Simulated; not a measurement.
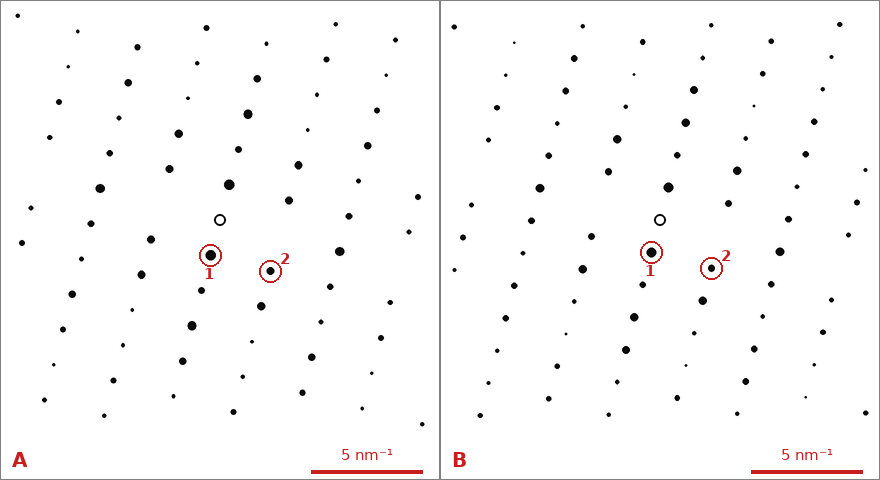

Kinematic electron diffraction patterns (300 kV, B = 0.5 Å², same scale) along [110] of the run's own cell, for the start and the end of one relaxation of Ga2S with DFT PBE, scalar-relativistic, plane waves, PAW. k mesh 4×4×8. The start is a generated model structure, and the relaxation ends in the nearest stationary point of its symmetry, not necessarily the ground state. Spot 1 is -1 1 0 and spot 2 is -1 1 1 in both.

Start structure:

```
Ga S
1.0
     8.58479    0.00000    0.00000
     0.00000    8.58479    0.00000
     0.00000    0.00000    3.57616
Ga S
4 2
Direct
  0.35302 0.35302 0.00000
  0.14698 0.85302 0.50000
  0.64698 0.64698 0.00000
  0.85302 0.14698 0.50000
  0.00000 0.00000 0.00000
  0.50000 0.50000 0.50000
```

Which pattern belongs to the start structure, and which to the relaxed one?

A is the start: its cell gives d(1) = 6.070 Å, d(2) = 3.081 Å and an angle of 59.5°. B is the relaxed structure, with d(1) = 6.600 Å (+8.7 %), d(2) = 3.139 Å (+1.9 %) and 61.6°.

Summarise the relaxation behind the change.

The volume changed by +18.0 % to 51.82 Å³ an atom; with the mean shift removed, the atoms moved by up to 0.15 Å relative to the cell; the space group stayed P4_2/mnm (No. 136); the free energy fell by 7.8 meV an atom. Relaxed cell: a = 9.333 Å, b = 9.333 Å, c = 3.569 Å, α = 90.00°, β = 90.00°, γ = 90.00°.

The PBE cell relaxation behind this (6 atoms in its input) took 3.7 min (wall time) on one thread of AMD EPYC (Zen 3), with a peak memory of 0.66 GiB. The command was `dft run input.yaml --threads 1 --pin off --max-ram 2560MiB --backend cpu --events-out ev --progress --plain --runs-dir out`. The host was shared, so the time is rough. The program was a development build.
